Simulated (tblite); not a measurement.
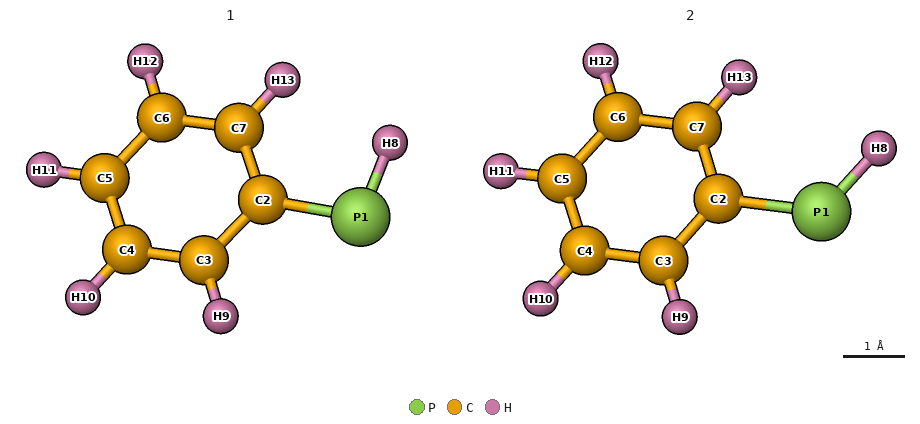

Two geometries of C6H6P (charge −1), drawn at one scale. One is the start of a relaxation, the other its converged end. A ball-and-stick model, seen from a free direction.

The calculation used tblite 0.8.0, GFN2-xTB geometry optimisation, gas phase. 

Q: Which geometry has the lower energy?

A: Structure 1 is the relaxed one. After 26 geometry steps the energy has fallen by 14.2 kcal/mol. H8 moves most after the best rigid fit: 0.53 Å. Largest moves by element: H 0.53 Å, P 0.09 Å, C 0.09 Å. Near-neighbour distances that change, for instance: P1–C2 1.839 → 1.763 Å, P1–H8 1.428 → 1.378 Å, C3–C4 1.407 → 1.373 Å, C6–C7 1.402 → 1.375 Å. Among the angles between lasting bonds that change: C2–P1–H8 120.0° → 94.8°, C3–C2–C7 121.5° → 116.6°, P1–C2–C7 119.5° → 123.8°.

The GFN2-xTB geometry optimisation behind this (13 atoms in its input) needed 0.15 s of wall time on one thread of Arm Neoverse V1, with a peak memory of 0.18 GiB. The host was shared, so the time is rough.
